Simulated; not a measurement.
```tsv
atom	x (Å)	y (Å)	z (Å)
B	-1.0812	0.2193	2.2364
N	-0.7213	0.5651	1.0898
Sn	-0.3193	1.0554	-0.9965
H	-1.4194	-0.1066	3.3217
H	0.1730	2.7632	-0.6191
H	1.4106	0.5062	-0.9111
```

Geometry: B3LYP-D3(BJ)/def2-SVPD; core potentials replace the inner electrons of Sn.

These are results of an electronic-structure code, isolated molecule in a Gaussian basis; Kohn-Sham density functional theory, functional PBE0, not measurements.

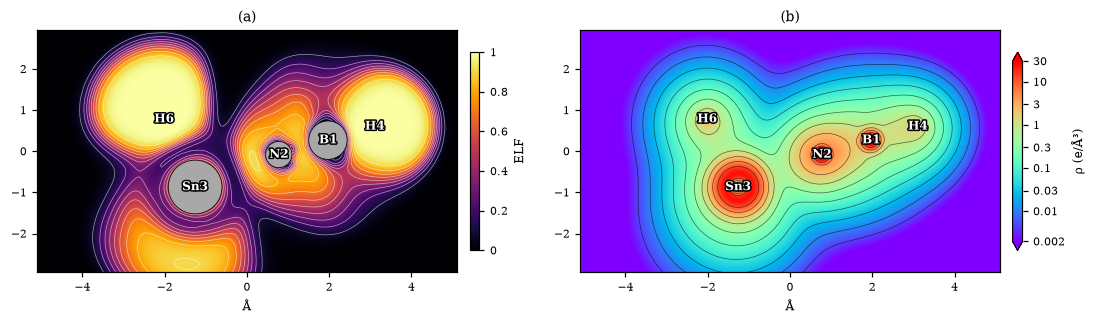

BH3NSn (SMILES B=[N][SnH2-]) (charge −1). (a) electron localisation function; (b) electron density on the plane of atoms N2, Sn3 and H6. Grey discs cover the atomic cores in the ELF map.

Question: What do the fields say about this system?

Answer:
- The plane passes through B, N, Sn and H nuclei.
- B–N (1.25 Å): ρ is about 2.5 e/Å³ halfway; the ELF peaks at about 0.85 between the atoms: a short, strongly polar bond.
- Sn–N (2.18 Å): ρ at the midpoint is about 0.54 e/Å³; the ELF peaks at about 0.90 in the valence shell of N, 0.7 Å from its nucleus, and drops to about 0.15 between the two atoms.
- B–H (1.18 Å): ρ at the midpoint is about 1.2 e/Å³; the ELF climbs to about 1 towards the hydrogen, as it does in any bond to H (an ordinary covalent bond to hydrogen).
- Sn–H (1.82 Å): ρ is about 0.87 e/Å³ halfway; the ELF climbs to about 1 towards the hydrogen.

Timing: the run behind this (6 atoms in its input) took 9.9 s on one thread of AMD EPYC (Zen 3). Launch command: `dft run input.yaml --threads 1 --pin off --max-ram 2610MiB --events-out events.jsonl --progress --plain --runs-dir runs`. The host was shared with other jobs. The program was a development build.
